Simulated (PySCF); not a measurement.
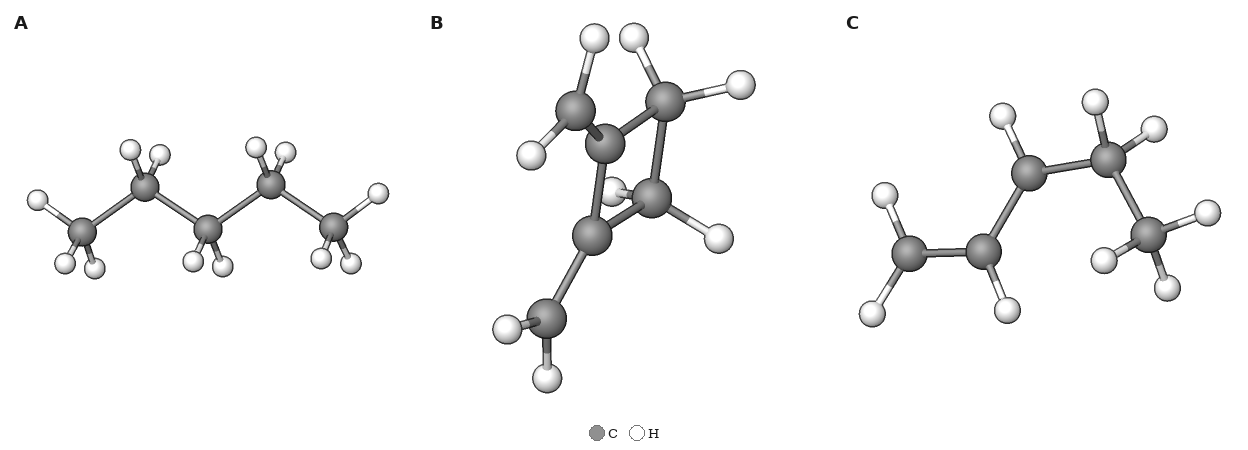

(Drawn from a calculation with PySCF.)

**Which panel belongs to which SMILES?**
(1) C=C1CCC1=C
(2) C=C[CH+]CC
(3) CCCCC

A is (3), B is (1), C is (2).

Run times: 3 timed runs behind this (inputs of 14 to 17 atoms) needed 19 to 23 s of wall time each, on one thread (processor not recorded).
